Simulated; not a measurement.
# Vibrational modes of SiO₂

A single layer of SiO₂ with a hexagonal cell, 1.8 Å from its lowest to its highest nuclei; a = 2.678 Å in the plane. The arrows show how the atoms move in three of the vibrations at the zone centre; half a period later all arrows turn round. Modes computed with PBEsol by linear response (a plane-wave cutoff of 420 eV and 12 × 12 × 1 k-points).

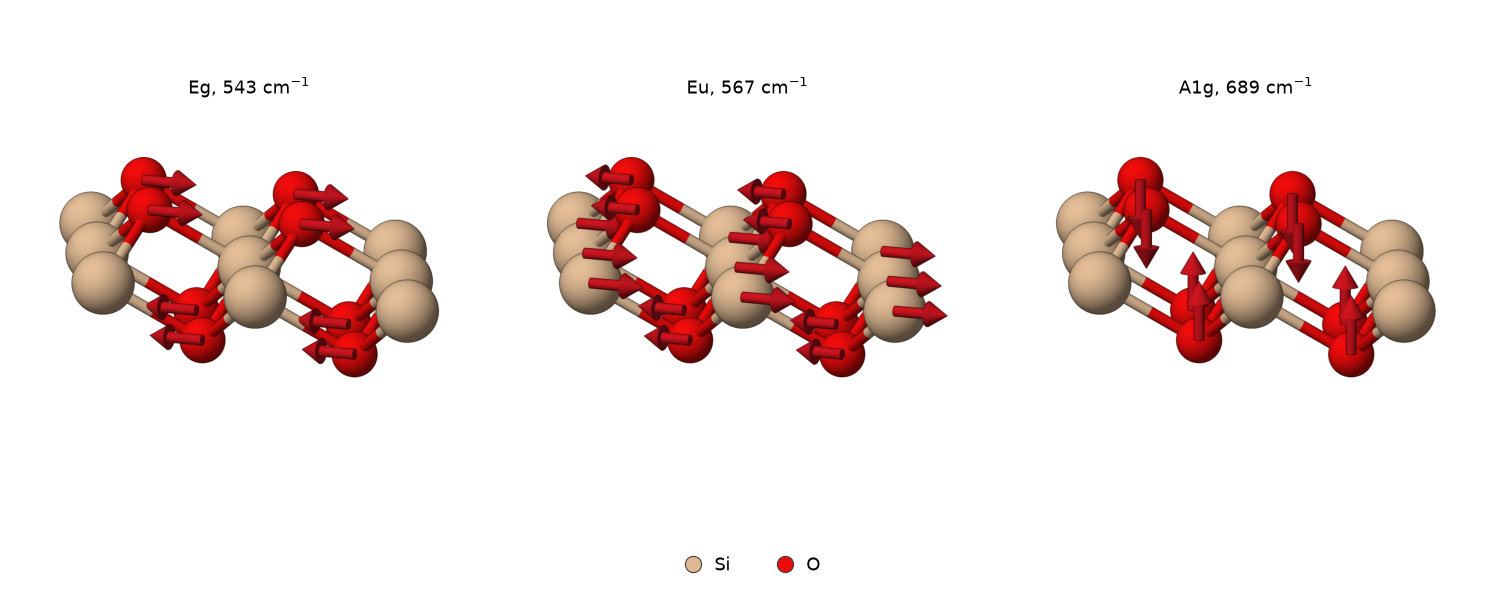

- The Eg mode at 543 cm⁻¹ is twofold, so the motion can also point elsewhere; in it the Si atom stays at rest and the O atoms move.
- The Eu mode at 567 cm⁻¹ is twofold, so the motion can also point elsewhere; in it Si has 53 % of the kinetic energy.
- The A1g mode at 689 cm⁻¹: the Si atom stays at rest and the O atoms move.

Cost of the run (DFPT phonons, PBEsol, SiO2, 3 atoms, k-mesh 12×12×1, cutoff 420 eV): 15 s of wall time on 4 threads of Arm Neoverse V1, shared host.
